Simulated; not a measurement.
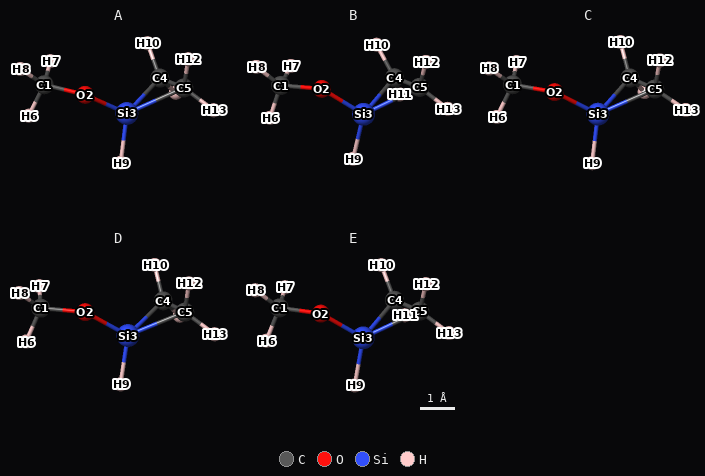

5 geometries from one relaxation of C3H8OSi, in shuffled order. A ball-and-stick model, seen at a tilt.

The run was meant to prepare an end point of a later path (torsion) calculation, from a guessed geometry; whether the relaxed structure still is that end point isn't judged here.

All numbers below come from an electronic-structure code, RKS r2SCAN/def2-SVP. Set-up: no spin polarisation; force threshold 0.015 eV/Å; at most 40 steps.

### Order the frames from highest to lowest energy.

B, E, A, C, D. They are steps 0, 1, 2, 3, 8, at +0.873 eV, +0.238 eV, +0.116 eV, +0.026 eV relative to the last. The energy falls by 0.873 eV in 7 accepted moves (8 points after the start). The largest force component goes from 3.1 to 0.013 eV/Å. The line search rejected the trial step at point 5 of the run, counted from 0. H7 moves most after the best rigid fit: 0.50 Å. Largest moves by element: H 0.50 Å, Si 0.30 Å, O 0.20 Å, C 0.15 Å. Some distances before and after: C4–C5 1.461 → 1.570 Å, Si3–C4 1.935 → 1.849 Å, C4–H11 1.027 → 1.097 Å, C1–H8 1.046 → 1.101 Å. Among the angles between lasting bonds that change: C4–Si3–H9 105.5° → 120.4°, Si3–C4–H10 106.9° → 119.4°, O2–C1–H7 103.3° → 111.8°. Cost: 33 s on 2 threads of Arm Neoverse V2 (shared host), peak memory 0.17 GiB.
